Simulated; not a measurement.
## InAs monolayer: modes against biaxial strain in the plane of the sheet

Aim: how do the optical modes of InAs monolayer shift and split under this strain?

Program: an electronic-structure code. Level of theory: DFT PBE, scalar-relativistic, plane waves, PAW; PAW set soft_1. Results are calculated unless marked as measured.

### Step 1. The structure

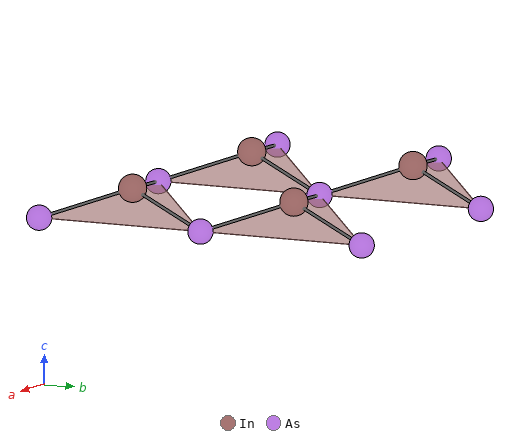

The cell as given, from a free direction (indium brown, arsenic purple). 2×2×1 cells are drawn. Some periodic images of atoms are drawn too.

The cell holds 2 atoms: 1 In and 1 As. Its edges and angles: a = 4.360 Å, b = 4.360 Å, c = 25.000 Å, α = 90.0°, β = 90.0°, γ = 120.0°. Vacuum lies along c. The height across the vacuum is the one that the program set for its solve, not the one typed.

### Step 2. Relaxation

The cell and atoms are relaxed, since residual forces and stress would shift the frequencies. The program lengthens the typed cell of 20.0 Å along the normal to 25.0 Å, as its cut-off of the electrostatics needs, and moves no atom.

input.yaml

```yaml
crystal:
  lattice:
    - [4.36, 0.0, 0.0]
    - [-2.18, 3.77587, 0.0]
    - [0.0, 0.0, 20.0]
  atoms:
    - { symbol: In, position: [0.333333, 0.666667, 0.515] }
    - { symbol: As, position: [0.666667, 0.333333, 0.485] }
  periodic: [true, true, false]
kpoints:
  mp_grid: { grid: [9, 9, 1] }
hamiltonian:
  xc: pbe
  pseudopotentials: { kind: paw, paw: { folder: soft_1 } }
scf:
  occupations: { method: gaussian, width: 0.02 }
output:
  forces: true
  stress: true
  eigenvalues: true
  write_density: true
  write_potential: true
  elf: true
  volumetric_format: npy
relax:
  adjacent_minimum: "off"
  f_tol: 0.005
  max_steps: 80
  cell: { stress_2d_tol: 0.02 }
```

Launch:

```console
> dft run input.yaml --threads 8 --pin off --max-ram 16384MiB --backend cpu --events-out ev --progress --plain --runs-dir out
```

Numbers of over 12 decimals in the logs are rounded to 6 here.

The log of the run:

```text
Warning: crystal.periodic: the lattice vector that does not repeat stood 0.000° off the slab's normal, 20.000 Å along it as the deck builds it. The run solves the slab on a vector along the normal, 25.000 Å long, with every atom where it was (on the deck's vector they left 19.40 Å outside them, and the widest stretch free of ions among them is 0.60 Å). A fractional position that the run reports is one of the run's ce [...]
Warning: the atoms were moved onto the symmetric positions of the space group found under crystal.symmetry.tolerance 1.0e-5 (fractional; no operation is sought that the atoms, as they stand in a round, miss by more than twice it, and no atom is moved by as much as it), and the run uses the moved positions. Before a round's move an operation carried an atom to 4.36e-6 Å from where it should land, the largest such dist [...]
crystal.periodic: the lattice vector that does not repeat stood 0.000° off the slab's normal, 20.000 Å along it as the deck builds it. The run solves the slab on a vector along the normal, 25.000 Å long, with every atom where it was (on the deck's vector they left 19.40 Å outside them, and the widest stretch free of ions among them is 0.60 Å). A fractional position that the run reports is one of the run's cell, which [...]
Engine: dft, x86_64-unknown-linux-gnu
Pseudopotentials: kind: paw
Pseudopotential: In, paw, valence charge 13, recommended cutoff 420 eV (normal), soft_1/In.paw
Pseudopotential: As, paw, valence charge 15, recommended cutoff 420 eV (normal), soft_1/As.paw
Functional definition: PBE
  parameter kappa = 0.804
  parameter beta = 0.066725
  exchange = pbe_x(kappa = kappa, mu = beta*pi^2/3)
  correlation = pbe_c(beta = beta)
Crystal: 2 atoms, lattice volume = 411.570 Å³
Basis set: ecut = 420 eV, 8081 PW (Γ), exchange–correlation on 60×60×360 points (8 copies of the dense FFT grid, shifted against one another)
Bands: 18, of which v1, the nominal top of the filled ones, is band 14 counted from 1 (13 counted from 0)
Symmetry: 6 space group operations
Space group: P3m1 (ITA 156), of the structure as read, at distance tolerance 7.4e-5 Å
k-points: 12 of 81 (time reversal used)
Non-local potential: In, projectors of the file, l = 0: 2, l = 1: 2, l = 2: 2, l = 3: 1
Non-local potential: As, projectors of the file, l = 0: 2, l = 1: 2, l = 2: 3, l = 3: 1
PAW form: soft (Blöchl's): semilocal exchange-correlation on the pseudo side does not see the compensation charge
PAW one-centre angular grid: In, 590 points (default); XC on 64 Gauss nodes
PAW one-centre angular grid: As, 590 points (default); XC on 64 Gauss nodes
Initial density: superposition of atomic densities (neutral atoms: chi_scale 0, normalization atom)
Initial wavefunctions: pseudopotential atomic-orbital guess
Functional: x = pbe(κ = 0.804, μ = 0.219515), c = pbe(β = 0.066725)
SCF iter   1: F=—  HF=-10454.172411 eV  |F-HF|=—  |Δ(HF+E_count)|=         —  Δρ=1.26e-2  dr2=1.74e0  ethr=3.10e-3  ⟨swp⟩=9.8  Hψ=1540  notcnv=0
preconditioner: auto → Resta (q_TF=auto, 1.743 Å⁻¹)  ε∞=1.3  [insulator: Δε(μ)=0.942 eV  Ē_g=13.595 eV  σ=0.020 eV  W_gap=1.00  n_scr=42 (ndim 8)  ℏωp=7.8 eV  f_vac=0.786  D(μ)=0.00/eV (n_scr^D=0)  ε∞_Penn≈1.3  vacuum switching on, ρ_ref=1.3e-2 e/Å³]
SCF iter   2: F=—  HF=-10453.891751 eV  |F-HF|=—  |Δ(HF+E_count)|=   2.81e-1  Δρ=7.11e-3  dr2=8.76e-1  ethr=3.10e-3  ⟨swp⟩=4.5  Hψ=559  notcnv=0
SCF iter   3: F=—  HF=-10453.754984 eV  |F-HF|=—  |Δ(HF+E_count)|=   1.37e-1  Δρ=3.81e-3  dr2=1.24e-1  ethr=3.10e-3  ⟨swp⟩=4.4  Hψ=650  notcnv=0
SCF iter   4: F=—  HF=-10453.736766 eV  |F-HF|=—  |Δ(HF+E_count)|=   1.82e-2  Δρ=1.51e-3  dr2=1.04e-2  ethr=4.44e-4  ⟨swp⟩=4.2  Hψ=464  notcnv=0
SCF iter   5: F=—  HF=-10453.736612 eV  |F-HF|=—  |Δ(HF+E_count)|=   1.55e-4  Δρ=3.47e-4  dr2=3.64e-4  ethr=3.71e-5  ⟨swp⟩=4.3  Hψ=458  notcnv=0
SCF iter   6: F=—  HF=-10453.736739 eV  |F-HF|=—  |Δ(HF+E_count)|=   1.28e-4  Δρ=9.02e-5  dr2=4.96e-5  ethr=1.30e-6  ⟨swp⟩=2.9  Hψ=462  notcnv=0
SCF iter   7: F=—  HF=-10453.736760 eV  |F-HF|=—  |Δ(HF+E_count)|=   2.06e-5  Δρ=2.61e-5  dr2=2.11e-6  ethr=1.77e-7  ⟨swp⟩=2.6  Hψ=421  notcnv=0
SCF iter   8: F=—  HF=-10453.736761 eV  |F-HF|=—  |Δ(HF+E_count)|=   1.45e-6  Δρ=8.09e-6  dr2=3.00e-7  ethr=7.55e-9  ⟨swp⟩=2.9  Hψ=358  notcnv=0
iter 9 did not close the SCF: its close was put off until two iterations running show no level that it waits for move by more than its bar (scf_convergence_deferred on its scf_iter line)
SCF iter   9: F=-10453.736761 eV  HF=-10453.736761 eV  |F-HF|=3.65e-9  |Δ(HF+E_count)|=   1.14e-7  Δρ=8.58e-7  dr2=3.16e-9  ethr=3.57e-10  ⟨swp⟩=18.0  Hψ=2034  notcnv=0
iter 10 did not close the SCF: its close was put off until two iterations running show no level that it waits for move by more than its bar (scf_convergence_deferred on its scf_iter line)
SCF iter  10: F=-10453.736761 eV  HF=-10453.736761 eV  |F-HF|=6.13e-10  |Δ(HF+E_count)|=   4.93e-9  Δρ=3.65e-7  dr2=4.79e-10  ethr=1.13e-11  ⟨swp⟩=7.2  Hψ=1372  notcnv=0
SCF iter  11: F=-10453.736761 eV  HF=-10453.736761 eV  |F-HF|=6.91e-11  |Δ(HF+E_count)|=  8.06e-10  Δρ=9.39e-8  dr2=8.84e-11  ethr=1.71e-12  ⟨swp⟩=6.7  Hψ=1375  notcnv=0
SCF 1 converged in 11 iterations: F = -10453.736761 eV  dr2 = 8.84e-11
  greatest PAW one-centre occupation: 0.999 electrons in one spin orbital (limit 2), on the As atom at site 1 (counted from 0), in its partial waves of l = 2
relax step   1: F+E_penalty+E_count = -10453.73676148 eV  Δ(F+E_penalty+E_count) = +0.000e0 eV  max|allowed force component| = 1.260e-1 eV/Å  Δτ_max = 0.0000 Å  P = +0.182 N/m  Ω = 411.570 Å³  fix = [c, alpha, beta]  reactions: c +0.000 N/m  (11 SCF iters, dr2 threshold 1.00e-7 eV, accepted)
Crystal: 2 atoms, lattice volume = 411.273 Å³
Initial density: handed on by an earlier stage of this run
Initial wavefunctions: those handed on with the density
iter 1 solved again at ethr=9.03e-6 eV; its pass at ethr=3.10e-3 eV (dr2=2.53e-3 eV) is discarded
SCF iter   1: F=—  HF=-10453.740931 eV  |F-HF|=—  |Δ(HF+E_count)|=         —  Δρ=7.43e-4  dr2=2.45e-3  ethr=9.03e-6  ⟨swp⟩=3.0  Hψ=1558  notcnv=0
preconditioner: auto → Resta (q_TF=auto, 1.743 Å⁻¹)  ε∞=1.3  [insulator: Δε(μ)=0.818 eV  Ē_g=13.670 eV  σ=0.020 eV  W_gap=1.00  n_scr=42 (ndim 8)  ℏωp=7.8 eV  f_vac=0.800  D(μ)=0.00/eV (n_scr^D=0)  ε∞_Penn≈1.3  vacuum switching on, ρ_ref=1.4e-2 e/Å³]
SCF iter   2: F=—  HF=-10453.740177 eV  |F-HF|=—  |Δ(HF+E_count)|=   7.53e-4  Δρ=3.15e-4  dr2=3.07e-4  ethr=8.76e-6  ⟨swp⟩=2.2  Hψ=313  notcnv=0
SCF iter   3: F=—  HF=-10453.740126 eV  |F-HF|=—  |Δ(HF+E_count)|=   5.09e-5  Δρ=8.19e-5  dr2=1.12e-4  ethr=1.10e-6  ⟨swp⟩=3.8  Hψ=513  notcnv=0
SCF iter   4: F=—  HF=-10453.740141 eV  |F-HF|=—  |Δ(HF+E_count)|=   1.47e-5  Δρ=4.41e-5  dr2=3.79e-5  ethr=4.00e-7  ⟨swp⟩=2.8  Hψ=324  notcnv=0
SCF iter   5: F=—  HF=-10453.740136 eV  |F-HF|=—  |Δ(HF+E_count)|=   4.93e-6  Δρ=1.88e-5  dr2=8.98e-7  ethr=1.35e-7  ⟨swp⟩=2.4  Hψ=261  notcnv=0
SCF iter   6: F=-10453.740137 eV  HF=-10453.740137 eV  |F-HF|=7.21e-8  |Δ(HF+E_count)|=   5.44e-7  Δρ=4.44e-6  dr2=1.72e-7  ethr=7.14e-10  ⟨swp⟩=17.2  Hψ=2079  notcnv=0
SCF 2 converged in 6 iterations: F = -10453.740137 eV  dr2 = 1.72e-7
relax step   2: F+E_penalty+E_count = -10453.74013665 eV  Δ(F+E_penalty+E_count) = -3.375e-3 eV  max|allowed force component| = 3.845e-2 eV/Å  Δτ_max = 0.0367 Å  P = -0.018 N/m  Ω = 411.273 Å³  energy of the carried Pulay correction = +6.153e-6 eV  fix = [c, alpha, beta]  reactions: c -0.000 N/m  (6 SCF iters, dr2 threshold 2.00e-7 eV, accepted)
Crystal: 2 atoms, lattice volume = 411.638 Å³
iter 1 solved again at ethr=5.91e-7 eV; its pass at ethr=3.10e-3 eV (dr2=1.65e-4 eV) is discarded
SCF iter   1: F=—  HF=-10453.740471 eV  |F-HF|=—  |Δ(HF+E_count)|=         —  Δρ=1.84e-4  dr2=1.56e-4  ethr=5.91e-7  ⟨swp⟩=3.9  Hψ=1579  notcnv=0
preconditioner: auto → Resta (q_TF=auto, 1.743 Å⁻¹)  ε∞=1.3  [insulator: Δε(μ)=0.796 eV  Ē_g=13.648 eV  σ=0.020 eV  W_gap=1.00  n_scr=42 (ndim 8)  ℏωp=7.8 eV  f_vac=0.801  D(μ)=0.00/eV (n_scr^D=0)  ε∞_Penn≈1.3  vacuum switching on, ρ_ref=1.4e-2 e/Å³]
SCF iter   2: F=—  HF=-10453.740421 eV  |F-HF|=—  |Δ(HF+E_count)|=   4.98e-5  Δρ=8.15e-5  dr2=2.40e-5  ethr=5.57e-7  ⟨swp⟩=2.1  Hψ=269  notcnv=0
SCF iter   3: F=—  HF=-10453.740446 eV  |F-HF|=—  |Δ(HF+E_count)|=   2.54e-5  Δρ=3.15e-5  dr2=2.95e-5  ethr=8.56e-8  ⟨swp⟩=3.0  Hψ=402  notcnv=0
SCF iter   4: F=—  HF=-10453.740442 eV  |F-HF|=—  |Δ(HF+E_count)|=   4.72e-6  Δρ=1.08e-5  dr2=1.38e-6  ethr=8.56e-8  ⟨swp⟩=2.7  Hψ=282  notcnv=0
SCF iter   5: F=-10453.740442 eV  HF=-10453.740442 eV  |F-HF|=1.30e-8  |Δ(HF+E_count)|=   6.10e-8  Δρ=4.28e-6  dr2=5.58e-8  ethr=3.30e-10  ⟨swp⟩=14.5  Hψ=2264  notcnv=0
SCF 3 converged in 5 iterations: F = -10453.740442 eV  dr2 = 5.58e-8
relax step   3: F+E_penalty+E_count = -10453.74044165 eV  Δ(F+E_penalty+E_count) = -3.050e-4 eV  max|allowed force component| = 3.439e-3 eV/Å  Δτ_max = 0.0091 Å  P = +0.012 N/m  Ω = 411.638 Å³  energy of the carried Pulay correction = -1.411e-6 eV  fix = [c, alpha, beta]  reactions: c +0.000 N/m  (5 SCF iters, dr2 threshold 9.24e-8 eV, accepted)
Initial wavefunctions: pseudopotential atomic-orbital guess (no wavefunctions were taken with the density)
iter 1 solved again at ethr=1.69e-7 eV; its pass at ethr=3.10e-3 eV (dr2=4.73e-5 eV) is discarded
SCF iter   1: F=—  HF=-10453.740415 eV  |F-HF|=—  |Δ(HF+E_count)|=         —  Δρ=4.21e-6  dr2=5.45e-8  ethr=1.69e-7  ⟨swp⟩=5.9  Hψ=2439  notcnv=0
preconditioner: auto → Resta (q_TF=auto, 1.743 Å⁻¹)  ε∞=1.3  [insulator: Δε(μ)=0.789 eV  Ē_g=13.657 eV  σ=0.020 eV  W_gap=1.00  n_scr=42 (ndim 8)  ℏωp=7.8 eV  f_vac=0.801  D(μ)=0.00/eV (n_scr^D=0)  ε∞_Penn≈1.3  vacuum switching on, ρ_ref=1.4e-2 e/Å³]
SCF iter   2: F=—  HF=-10453.740442 eV  |F-HF|=—  |Δ(HF+E_count)|=   2.76e-5  Δρ=2.20e-6  dr2=2.28e-8  ethr=1.95e-10  ⟨swp⟩=3.8  Hψ=506  notcnv=0
SCF iter   3: F=—  HF=-10453.740442 eV  |F-HF|=—  |Δ(HF+E_count)|=   1.01e-8  Δρ=1.16e-6  dr2=2.35e-8  ethr=8.14e-11  ⟨swp⟩=3.1  Hψ=349  notcnv=0
SCF iter   4: F=—  HF=-10453.740442 eV  |F-HF|=—  |Δ(HF+E_count)|=  8.22e-10  Δρ=2.29e-7  dr2=4.35e-10  ethr=8.14e-11  ⟨swp⟩=2.6  Hψ=287  notcnv=0
SCF iter   5: F=—  HF=-10453.740442 eV  |F-HF|=—  |Δ(HF+E_count)|=  1.38e-10  Δρ=8.34e-8  dr2=2.54e-11  ethr=1.55e-12  ⟨swp⟩=3.6  Hψ=453  notcnv=0
SCF iter   6: F=-10453.740442 eV  HF=-10453.740442 eV  |F-HF|=3.64e-11  |Δ(HF+E_count)|=  3.64e-12  Δρ=1.90e-8  dr2=1.38e-12  ethr=1.00e-12  ⟨swp⟩=9.4  Hψ=1448  notcnv=0
SCF 4 converged in 6 iterations: F = -10453.740442 eV  dr2 = 1.38e-12
relax step   4: F+E_penalty+E_count = -10453.74044222 eV  Δ(F+E_penalty+E_count) = -5.636e-7 eV  max|allowed force component| = 3.365e-3 eV/Å  Δτ_max = 0.0000 Å  P = +0.011 N/m  Ω = 411.638 Å³  fix = [c, alpha, beta]  reactions: c +0.000 N/m  stress off target by 1.15e-2 N/m on what of the cell is left free  SCF on the basis re-selected at this cell (its energy is not comparable with the rows above)  (6 SCF iters)
basis re-selected at this cell: Δ(F+E_penalty+E_count) = -5.636e-7 eV, ΔP = -0.000 N/m vs the last step (what re-selecting the basis moved, of the pressure what is left beyond the Pulay correction that the steps carried, after the strain that the cell walked since its last selection, with what the two solves' SCF thresholds leave and, on support functions, any second-order correction that the steps lacked; it is no m [...]
SCF converged after 6 iterations
Free energy (F): -10453.740442 eV
Harris-Foulkes:  -10453.740442 eV  (|F-HF|=3.64e-11)
Internal energy: -10453.740442 eV  (E = F + TS)
E sigma→0 (E₀):  -10453.740442 eV
Fermi energy:    -4.644206 eV
--- Per-component energies (eV) ---
  E_band       = -655.766935
  E_kinetic    = 313.534470
  E_local      = -27311.407915  (includes V_loc(G=0)·N_el)
  E_nonlocal   = -66.465949
  E_hartree    = 13478.988596
  E_xc         = -212.018891
  E_vxc        = -161.151698  (∫ρ·V_xc dr)
  E_paw        = -6221.946369  (= ΣΔE_a)
  E_vpaw       = -388.253148  (= ΣTr[D̂ρ^β])
  E_aug_tail   = 0.000147  (compensation charges beyond the density's cutoff)
  E_ewald      = 9565.575470
  E_smearing   = -0.000000  (= −TS)
  E_closure    = -0.000000  (closes the sum)
  Σ components = -10453.740442   (vs F -10453.740442, Δ=0.00e0)
--- Forces (eV/Å), atoms counted from 1 ---
  atom   1  In     0.00000000    -0.00000000     0.00336475
  atom   2  As     0.00000000     0.00000000    -0.00336487
  max |Σ_I F_I| component: 1.21e-7 eV/Å
--- 2D stress c σ (N/m, compression-positive) ---
        0.011496       0.000000       0.000000
        0.000000       0.011496      -0.000000
        0.000000      -0.000000       0.000000
  P = ½ c Tr σ = 0.0115 N/m
--- Band table (eV; the first three rows and the last of 12) ---
  k-point 0: bands = [... 10 lower, -15.3744, -7.2609, -5.0486, -5.0486, -4.2496, -1.7943 (-1.7944°), -0.2458, -0.0642]
  k-point 1: bands = [... 10 lower, -15.2826, -7.4070, -5.8792, -5.2365, -3.3645, -1.6800 (-1.6800°), -0.3397, -0.1140]
  k-point 2: bands = [... 10 lower, -15.0250, -8.1999, -6.1619, -5.6391, -2.8154, -1.6670 (-1.6670°), -0.2312, 0.2615]
  k-point 11: bands = [... 10 lower, -14.1605, -10.0072, -7.5610, -5.0392, -3.2191, 0.0919, 0.6092, 1.1705]
  ° read free of the cell's end (the report's vacuum.weakly_bound_levels)
--- Relaxed structure (3 steps of the walk, 3 accepted, 1 SCFs on fresh bases) ---
  F+E_penalty+E_count = -10453.74044222 eV   max|allowed force component| = 3.365e-3 eV/Å   (the final SCF, on the basis selected at the relaxed cell)
  cell:  # Å, volume = 411.6379 Å³
    - [4.360360, 0.0, 0]
    - [-2.180180, 3.776183, 0]
    - [0, 0, 25.0]
  atoms:
    - { symbol: In, position: [0.333333, 0.666667, 0.413104] }
    - { symbol: As, position: [0.666667, 0.333333, 0.386896] }
```

It took 4.3 s on 8 threads of INTEL XEON PLATINUM 8581C at 2.30GHz (Emerald Rapids), shared host; peak memory 0.93 GiB; 29 s of CPU time.

The steps of the relaxation:

```
step  energy less that of the first step (eV)  largest force component (eV/Å)  volume (Å³)
   1                                   0.0000                          0.1260       411.57
   2                                  -0.0034                          0.0384       411.27
   3                                  -0.0037                          0.0034       411.64
  4*                                  -0.0037                          0.0034       411.64
```

Relaxation steps marked * repeat the geometry before them on a plane-wave basis chosen anew for their cell, so energy and pressure can jump there.

The run keeps the 6 symmetry operations that it works with, so distortions that break them were not tested.

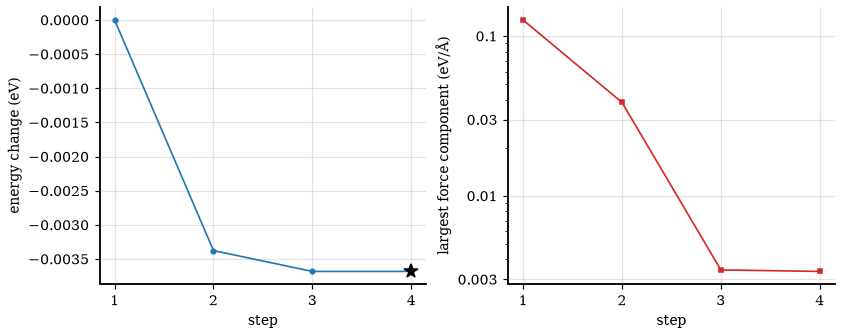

Energy and largest force along the relaxation. Stars mark steps on a basis chosen anew.

```
cell as run  before  after  change
      a (Å)   4.360  4.360  +0.0 %
      b (Å)   4.360  4.360  +0.0 %
```

The atoms that moved most (Å, along periodic axes as changes of fractional coordinates times the final cell, across vacuum about the mean position):

```
atom     dx     dy      dz  length
 In1  0.000  0.000   0.028   0.028
 As2  0.000  0.000  -0.028   0.028
```

The relaxed structure:

```
In As
1.0
     4.36036    0.00000    0.00000
    -2.18018    3.77618    0.00000
     0.00000    0.00000   25.00000
In As
1 1
Direct
  0.33333 0.66667 0.41310
  0.66667 0.33333 0.38690
```

Numbers from this step:

| Property | Result |
| --- | --- |
| gap on the k-mesh | 0.7896 eV |
| area per atom | 8.233 Å² |

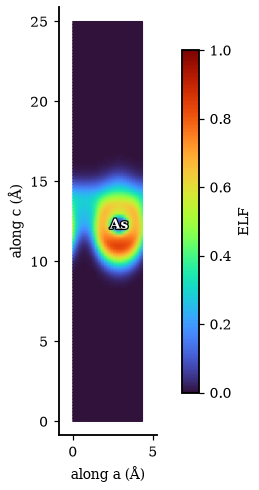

ELF in the ac plane at fractional y = 0.333, with atoms of As within 0.2 Å of it. It is the smooth field of the valence electrons, not physical close to the nuclei.

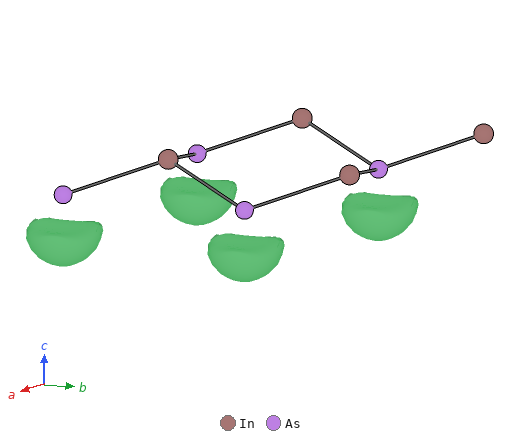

Surface of ELF = 0.76. 2×2×1 cells are drawn.

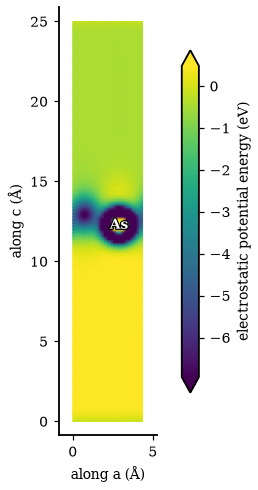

Electrostatic potential energy in the ac plane at fractional y = 0.333, with atoms of As within 0.2 Å of it. With pseudopotentials it is smooth inside the atoms' cores, unlike the true potential.

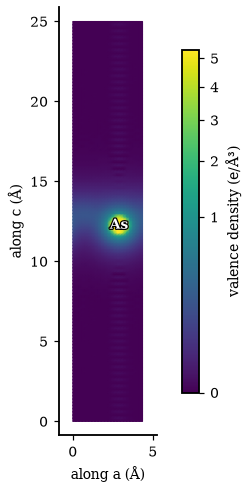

Valence density in the ac plane at fractional y = 0.333, with atoms of As within 0.2 Å of it. It is the smooth field of the valence electrons, not physical close to the nuclei. The colour scale is stretched toward low values.

The cell grew by 0.0 % in its periodic edges. From the first step to the last the energy fell by 0.004 eV, across changes of basis, and the largest move was 0.028 Å (In1 and 1 other atom alike).

[end of part 1 of 3]

[Logs are printed without paths, hosts, clocks, repeated set-up lines and the standing remarks that a program may print on its own settings, such as how far it seeks lower states.]

[Hosts, paths, dates, database ids (printed as entryN), source tags and the programs' standing remarks are cut or masked in the printed files.]
